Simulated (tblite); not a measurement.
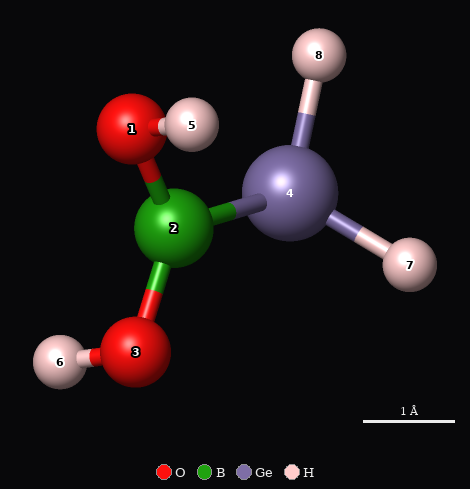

The structure as given in the input (ball-and-stick view, seen at a tilt; atoms are numbered from 1 in the order of the input). Sticks mark near contacts.

**Run report: GeBH4O2 (charge −1), geometry relaxation**

The run: geometry relaxation of GeBH4O2, charge −1, SMILES O[B](O)[GeH2-]. Method and program: GFN2-xTB geometry optimisation, gas phase (tblite 0.8.0).

Input file:
```
{"job": {"xc": "GFN2-xTB", "basis": "xTB", "kind": "relax"}, "charge": -1, "multiplicity": 1}
O     -0.186600     1.683700     0.067700
B     -0.462400     0.257600    -0.031900
O     -1.782700    -0.269200     0.268200
Ge     1.025800    -1.005300    -0.550200
H      0.087500     1.828000     1.014000
H     -2.262800    -0.254600    -0.611700
H      1.256300    -2.029200     0.599300
H      2.334000    -0.201600    -0.779900
```

The first line tells a small driver script what to run in tblite; the rest is the geometry in Å.

Run as:
```bash
OMP_NUM_THREADS=1 python <driver script> task.json out
```

The program's output:
```
step      E/eV     max force
  0    -367.58278    2.554
  1    -367.85973    1.966
  2    -368.07022    1.433
  3    -368.24936    0.921
  4    -368.28917    0.613
  5    -368.32677    0.557
  6    -368.35883    0.783
  7    -368.40755    0.842
  8    -368.43526    0.491
  9    -368.45312    0.479
 10    -368.48290    0.607
 11    -368.53188    1.617
 12    -368.59114    2.064
 13    -368.68431    2.206
 14    -368.82978    1.510
 15    -368.85937    0.609
 16    -368.90276    0.568
 17    -368.94658    0.751
 18    -368.98364    0.792
 19    -369.02519    0.726
 20    -369.08453    0.945
 21    -369.14463    1.188
 22    -369.17818    1.140
 23    -369.21828    0.763
 24    -369.24088    0.420
 25    -369.25620    0.243
 26    -369.26210    0.284
 27    -369.26914    0.240
 28    -369.27719    0.238
 29    -369.28756    0.358
 30    -369.29946    0.396
 31    -369.31330    0.441
 32    -369.32723    0.383
 33    -369.33531    0.334
 34    -369.34133    0.324
 35    -369.34730    0.256
 36    -369.36310    0.290
 37    -369.36767    0.236
 38    -369.37003    0.117
 39    -369.37095    0.112
 40    -369.37256    0.157
 41    -369.37412    0.160
 42    -369.37493    0.105
 43    -369.37537    0.087
 44    -369.37573    0.080
 45    -369.37631    0.082
 46    -369.37707    0.095
 47    -369.37770    0.067
 48    -369.37810    0.061
 49    -369.37846    0.058
 50    -369.37905    0.088
 51    -369.37998    0.109
 52    -369.38104    0.096
 53    -369.38190    0.102
 54    -369.38261    0.154
 55    -369.38370    0.197
 56    -369.38551    0.209
 57    -369.38758    0.184
 58    -369.38870    0.096
 59    -369.38898    0.043
 60    -369.38910    0.039
 61    -369.38926    0.053
 62    -369.38953    0.068
 63    -369.38989    0.074
 64    -369.39016    0.045
 65    -369.39025    0.018
 66    -369.39028    0.017
 67    -369.39030    0.016
 68    -369.39033    0.013
 69    -369.39037    0.014
 70    -369.39040    0.016
 71    -369.39043    0.016
 72    -369.39046    0.016
 73    -369.39052    0.015
 74    -369.39057    0.012
 75    -369.39060    0.008
 76    -369.39061    0.005
 77    -369.39061    0.004
 78    -369.39061    0.006
 79    -369.39062    0.006
 80    -369.39063    0.006
 81    -369.39063    0.004
 82    -369.39063    0.001
```

Trajectory as extended XYZ (Å, eV, eV/Å), 12 frames, from step=0 to step=82:
```
8
Properties=species:S:1:pos:R:3:forces:R:3 step=0 energy=-367.58278
O    -0.1866    1.6837    0.0677   -0.4770   0.5010   1.2320
B    -0.4624    0.2576   -0.0319    1.8140  -1.0820   1.4350
O    -1.7827   -0.2692    0.2682   -0.5810   0.6430  -2.1930
Ge    1.0258   -1.0053   -0.5502   -1.7200  -0.5430  -1.6920
H     0.0875    1.8280    1.0140   -0.4140  -0.2350  -1.7350
H    -2.2628   -0.2546   -0.6117    0.6200   0.0180   1.7150
H     1.2563   -2.0292    0.5993    0.3570   0.4090   0.3110
H     2.3340   -0.2016   -0.7799    0.4020   0.2890   0.9260
8
Properties=species:S:1:pos:R:3:forces:R:3 step=7 energy=-368.40755
O    -0.3310    1.6241    0.1245   -0.1450   0.4490   0.3880
B    -0.4032    0.2124    0.0835    0.4480  -0.6590  -0.2710
O    -1.7443   -0.2430    0.2377   -0.4000  -0.2420  -0.1720
Ge    0.9507   -1.1494   -0.7952   -0.0940   0.2890   0.1740
H     0.1358    1.8911    0.9153    0.1910  -0.0040  -0.4020
H    -2.2323   -0.1854   -0.5822    0.0570   0.1700   0.1930
H     1.3079   -1.9397    0.5964    0.0120   0.0200  -0.0200
H     2.3255   -0.2006   -0.6046   -0.0680  -0.0220   0.1100
8
Properties=species:S:1:pos:R:3:forces:R:3 step=14 energy=-368.82978
O    -0.5074    1.5000    0.3643    0.5510   1.3920   0.1970
B    -0.4175    0.1493    0.1535    0.2750  -0.8710  -0.0740
O    -1.6704   -0.4609    0.0694   -1.2240   0.0790  -0.7970
Ge    0.9410   -1.0286   -0.7512    0.3340  -0.4530  -0.1650
H     0.3706    1.8840    0.5223   -0.5860  -0.2330  -0.2210
H    -2.2864    0.0428   -0.4982    0.3170  -0.1200   0.9030
H     1.3034   -1.9022    0.5477    0.0070  -0.1780   0.0120
H     2.2758   -0.1750   -0.4324    0.3250   0.3840   0.1450
8
Properties=species:S:1:pos:R:3:forces:R:3 step=22 energy=-369.17818
O    -0.5147    1.4313    0.3336    0.0190  -0.0910   0.0340
B    -0.5036    0.0340    0.1064    0.6080   0.4320  -0.5890
O    -1.7504   -0.4193   -0.2230   -1.0870   0.1760   0.2940
Ge    1.0800   -1.0979   -0.7431   -0.1940  -0.0740  -0.1220
H     0.3710    1.7910    0.3072    0.0460  -0.1440   0.1390
H    -2.4590    0.2570   -0.1261    0.6290  -0.4540  -0.0610
H     1.3443   -2.0722    0.5847    0.0720   0.0690   0.1100
H     2.4415    0.0855   -0.2644   -0.0930   0.0850   0.1950
8
Properties=species:S:1:pos:R:3:forces:R:3 step=29 energy=-369.28756
O    -0.5055    1.4036    0.2911    0.2350   0.0400  -0.0570
B    -0.4943    0.0493   -0.0567    0.1040  -0.0690   0.0910
O    -1.7818   -0.4320   -0.1793   -0.2950   0.1700  -0.1100
Ge    1.0847   -1.1362   -0.8167    0.2140   0.0040   0.1470
H     0.3882    1.7441    0.3578   -0.0300  -0.1180  -0.0040
H    -2.4172    0.2876   -0.0536    0.0680  -0.2130   0.0900
H     1.3494   -2.0251    0.6141   -0.1650   0.1220  -0.0970
H     2.3856    0.1182   -0.1813   -0.1320   0.0650  -0.0590
8
Properties=species:S:1:pos:R:3:forces:R:3 step=37 energy=-369.36767
O    -0.3946    1.3183    0.2444    0.1760   0.1020   0.1200
B    -0.5057    0.0061   -0.1925    0.1000  -0.0300  -0.0770
O    -1.8221   -0.4169   -0.2446   -0.1260   0.0080   0.0410
Ge    1.1670   -1.1145   -0.8388   -0.0720   0.0150   0.0510
H     0.5436    1.5275    0.3095   -0.1170  -0.0800  -0.0400
H    -2.3983    0.2642    0.1214   -0.0030  -0.0570  -0.0760
H     1.2006   -1.8715    0.6453   -0.0070  -0.0500   0.0240
H     2.2186    0.2963   -0.0691    0.0490   0.0910  -0.0420
8
Properties=species:S:1:pos:R:3:forces:R:3 step=44 energy=-369.37573
O    -0.3742    1.3125    0.2689    0.0180  -0.0040   0.0100
B    -0.5109    0.0125   -0.1947    0.0320  -0.0370   0.0090
O    -1.8277   -0.4148   -0.2552    0.0230  -0.0200  -0.0130
Ge    1.1601   -1.1095   -0.8255    0.0270   0.0060  -0.0060
H     0.5708    1.4889    0.2949   -0.0130  -0.0070   0.0340
H    -2.4156    0.2509    0.1119   -0.0590   0.0540  -0.0080
H     1.1811   -1.8798    0.6631    0.0030   0.0130   0.0200
H     2.2253    0.3487   -0.0879   -0.0310  -0.0040  -0.0480
8
Properties=species:S:1:pos:R:3:forces:R:3 step=52 energy=-369.38104
O    -0.3586    1.2934    0.3076   -0.0680  -0.0330   0.0310
B    -0.5060    0.0003   -0.1709   -0.0760   0.0510  -0.0300
O    -1.8284   -0.4100   -0.2688    0.0070   0.0540  -0.0040
Ge    1.1440   -1.1301   -0.8190    0.0380   0.0130   0.0020
H     0.5863    1.4669    0.3494    0.0070  -0.0430  -0.0140
H    -2.4336    0.2651    0.0575    0.0530  -0.0050   0.0020
H     1.1933   -1.8546    0.6944    0.0470   0.0080   0.0320
H     2.2121    0.3785   -0.1746   -0.0080  -0.0450  -0.0180
8
Properties=species:S:1:pos:R:3:forces:R:3 step=59 energy=-369.38898
O    -0.3588    1.2283    0.3864    0.0200   0.0190   0.0080
B    -0.5265   -0.0257   -0.1734   -0.0010   0.0020  -0.0100
O    -1.8604   -0.3711   -0.3348   -0.0040  -0.0070  -0.0200
Ge    1.1385   -1.1647   -0.8036   -0.0150  -0.0050  -0.0050
H     0.5908    1.3749    0.4323    0.0090   0.0040   0.0080
H    -2.4237    0.3317    0.0039   -0.0380  -0.0180   0.0110
H     1.2715   -1.7736    0.7716    0.0100   0.0250   0.0000
H     2.1777    0.4096   -0.3070    0.0180  -0.0200   0.0070
8
Properties=species:S:1:pos:R:3:forces:R:3 step=67 energy=-369.39030
O    -0.3539    1.2264    0.3991    0.0040   0.0070   0.0060
B    -0.5298   -0.0202   -0.1759    0.0100  -0.0010  -0.0020
O    -1.8628   -0.3638   -0.3497    0.0030  -0.0060  -0.0030
Ge    1.1305   -1.1702   -0.8033    0.0000  -0.0050  -0.0010
H     0.5971    1.3643    0.4502   -0.0160  -0.0040   0.0000
H    -2.4406    0.3231   -0.0019    0.0020   0.0010   0.0060
H     1.2857   -1.7455    0.7812   -0.0130   0.0080  -0.0020
H     2.1829    0.3954   -0.3244    0.0100   0.0000  -0.0040
8
Properties=species:S:1:pos:R:3:forces:R:3 step=74 energy=-369.39057
O    -0.3551    1.2259    0.4021    0.0040  -0.0060   0.0010
B    -0.5276   -0.0167   -0.1829   -0.0060  -0.0100  -0.0040
O    -1.8598   -0.3661   -0.3525    0.0040   0.0110  -0.0010
Ge    1.1316   -1.1709   -0.8059    0.0000   0.0090   0.0050
H     0.5954    1.3627    0.4561    0.0000   0.0090   0.0010
H    -2.4387    0.3152    0.0050    0.0050  -0.0060   0.0000
H     1.2701   -1.7313    0.7840   -0.0030  -0.0040   0.0030
H     2.1934    0.3907   -0.3304   -0.0050  -0.0020  -0.0050
8
Properties=species:S:1:pos:R:3:forces:R:3 step=82 energy=-369.39063
O    -0.3547    1.2232    0.4060   -0.0010   0.0000   0.0000
B    -0.5267   -0.0171   -0.1842    0.0000   0.0000   0.0000
O    -1.8587   -0.3645   -0.3567    0.0000   0.0000   0.0000
Ge    1.1315   -1.1723   -0.8052    0.0000   0.0000   0.0000
H     0.5952    1.3632    0.4603    0.0010   0.0000   0.0000
H    -2.4373    0.3144    0.0053    0.0000   0.0000   0.0000
H     1.2680   -1.7292    0.7882    0.0000   0.0000   0.0000
H     2.1918    0.3918   -0.3382    0.0000   0.0000   0.0000
```

Results in brief:

- outcome: converged
- total energy: −369.3906 eV
- hardware: 1 CPU thread, shared host
- peak memory: 0.18 GiB

Time and hardware: the GFN2-xTB geometry optimisation behind this (8 atoms in its input) needed 0.26 s (wall time) on one thread of Arm Neoverse V1. The machine was shared with other jobs.
